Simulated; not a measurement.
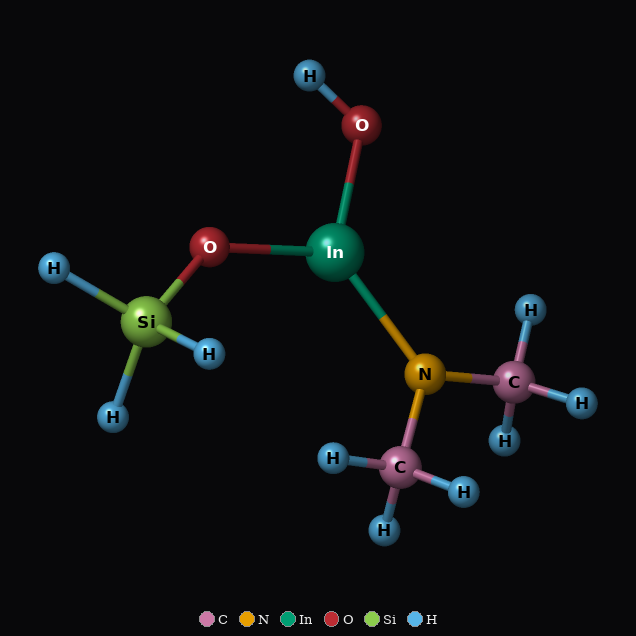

The picture shows the input geometry.

Input file:

```yaml
crystal:
  periodic: [false, false, false]
  atoms:
    - {symbol: C, position_ang: [0.891794, -1.483637, -0.082881]}
    - {symbol: N, position_ang: [0.752212, -0.291828, -0.878718]}
    - {symbol: C, position_ang: [1.422183, -0.365229, -2.152466]}
    - {symbol: In, position_ang: [-0.460398, 1.204263, -0.389771]}
    - {symbol: O, position_ang: [-0.758277, 2.817205, -1.480418]}
    - {symbol: O, position_ang: [-1.433901, 1.226060, 1.337763]}
    - {symbol: Si, position_ang: [-1.628213, 0.257808, 2.626318]}
    - {symbol: H, position_ang: [0.477336, -2.368724, -0.589134]}
    - {symbol: H, position_ang: [1.950500, -1.694392, 0.128293]}
    - {symbol: H, position_ang: [0.382003, -1.385671, 0.878265]}
    - {symbol: H, position_ang: [1.039449, -1.190649, -2.771879]}
    - {symbol: H, position_ang: [2.501488, -0.531579, -2.020336]}
    - {symbol: H, position_ang: [1.299375, 0.559435, -2.720290]}
    - {symbol: H, position_ang: [-1.355445, 3.426920, -1.039232]}
    - {symbol: H, position_ang: [-2.549370, 0.900461, 3.601534]}
    - {symbol: H, position_ang: [-2.201289, -1.066721, 2.239706]}
    - {symbol: H, position_ang: [-0.329447, -0.013702, 3.313256]}
basis:
  gaussian: {orbitals: def2-SVP}
hamiltonian: {xc: {name: BLYP}, dispersion: d3bjatm}
md: {timestep: 0.5 fs, n_steps: 20, ensemble: nvt_nose_hoover, temperature: 500, initial_velocities: maxwell_boltzmann, seed: 486}
```

It was started with:

```sh
dft run in.yaml --threads 2 --pin off --events-out ev --progress --plain --max-ram 22528MiB --backend cpu
```

What the program printed (its end):

```
mean field -20860.38265221 eV, -766.6049227934 hartree, gradient 2.4e-5 eV, S^2 0.000000; 1 other end points of the search recorded, 0 dependent functions left out
the calculation of the forces begins
reference -20860.38310513 eV, -766.6049394380 hartree; 40, 40 occupied and 124, 124 virtual orbitals, 1866 factors
md step    20: t =    10.00 fs  T =   243.8 K  F+E_penalty+E_count = -20861.21032327 eV  E_kin = 0.472641 eV  conserved = -20860.73905470 eV  (33 SCF iters)
Total energy: -20861.21077619 eV, -766.6353557886 hartree
Atom 0 at     0.859630    -1.523446    -0.054146 Å, force     1.241203     1.746431    -0.826193 eV/Å
Atom 1 at     0.751484    -0.281148    -0.904826 Å, force    -0.096238    -1.902239     0.826385 eV/Å
Atom 2 at     1.423219    -0.327878    -2.153890 Å, force    -0.018526    -0.886019     0.178207 eV/Å
Atom 3 at    -0.454094     1.203598    -0.397660 Å, force    -0.447241     0.352723    -0.016290 eV/Å
Atom 4 at    -0.787211     2.834823    -1.524264 Å, force     0.222418    -0.153038    -0.224905 eV/Å
Atom 5 at    -1.395178     1.229549     1.387535 Å, force    -0.412086     0.839884    -1.434643 eV/Å
Atom 6 at    -1.656550     0.238050     2.630850 Å, force     1.030853    -0.908248     2.047080 eV/Å
Atom 7 at     0.560169    -2.505624    -0.440413 Å, force    -0.455299    -0.124916    -0.709098 eV/Å
Atom 8 at     1.908962    -1.633268     0.300882 Å, force     0.118137    -0.056066    -0.075274 eV/Å
Atom 9 at     0.287746    -1.260721     0.794139 Å, force    -0.994903    -0.234605     1.706792 eV/Å
Atom 10 at     1.002490    -1.051837    -2.846399 Å, force    -0.331214    -0.737882    -0.647672 eV/Å
Atom 11 at     2.444075    -0.588872    -1.970205 Å, force     1.617190    -0.648605     0.042535 eV/Å
Atom 12 at     1.489260     0.590651    -2.669204 Å, force    -0.259102     1.893754    -0.769104 eV/Å
Atom 13 at    -1.275521     3.380700    -0.892005 Å, force    -0.416537     0.704033     0.164533 eV/Å
Atom 14 at    -2.417181     0.945219     3.684586 Å, force    -0.671542     0.086209     0.094760 eV/Å
Atom 15 at    -2.180166    -1.185879     2.443821 Å, force    -0.043828     0.439013    -0.296847 eV/Å
Atom 16 at    -0.308086     0.117133     3.330672 Å, force    -0.083285    -0.410429    -0.060265 eV/Å
Dipole moment:     0.177694    -0.234810    -0.273543 e Å
```

Self-consistency was reached.

The calculation behind this (17 atoms in its input) took 83 s (wall time) on 2 threads of AMD EPYC 7R13. The host was shared with other jobs. The program was a development build.
